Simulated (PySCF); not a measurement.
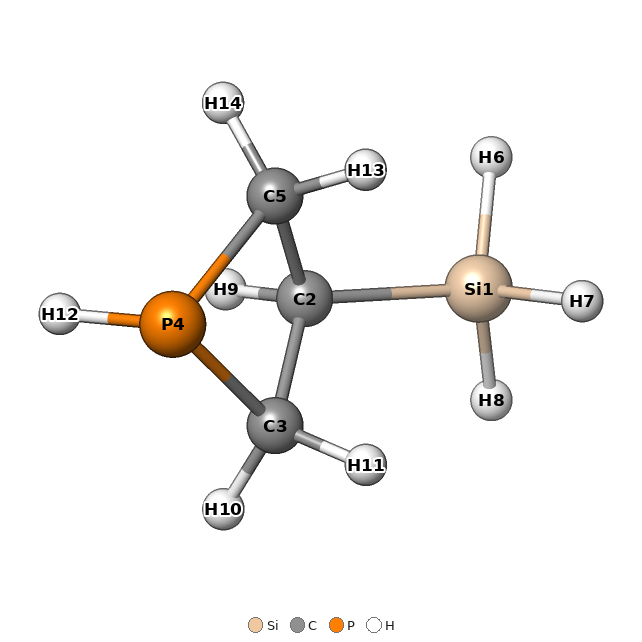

Computed geometry: GFN2-xTB optimisation. No frequency run is at hand to confirm it as a minimum. Method: B3LYP/pcJ-1 indirect spin-spin coupling, non-relativistic, gas phase (PySCF 2.14.0). Isotopes: 13C, 1H, 31P, 29Si.

Give the spin–spin coupling constants of these pairs, with the number of bonds between them: Si1/H8, Si1/C3, Si1/H9, P4/H11, P4/H13, P4/H14, Si1/H13, Si1/H10, P4/H9.

| pair | bonds apart | J (Hz) |
| --- | --- | --- |
| Si1, H8 | 1 | −203.3 |
| Si1, C3 | 2 | 2.2 |
| Si1, H9 | 2 | 1.5 |
| P4, H11 | 2 | 27.6 |
| P4, H13 | 2 | 27.6 |
| P4, H14 | 2 | 2.2 |
| Si1, H13 | 3 | −8.7 |
| Si1, H10 | 3 | −0.8 |
| P4, H9 | 3 | −0.7 |

The geometry is semi-empirical. Around P, Si such bond lengths and angles can be off by a tenth of an ångström or more and by several degrees, and values that hang on the shape move with them.

Timing: the B3LYP/pcJ-1 indirect spin-spin coupling run behind this (14 atoms in its input) took 35 s (wall time) on one thread of Arm Neoverse V2, with a peak memory of 0.96 GiB. The host was shared with other jobs, which can slow a run.
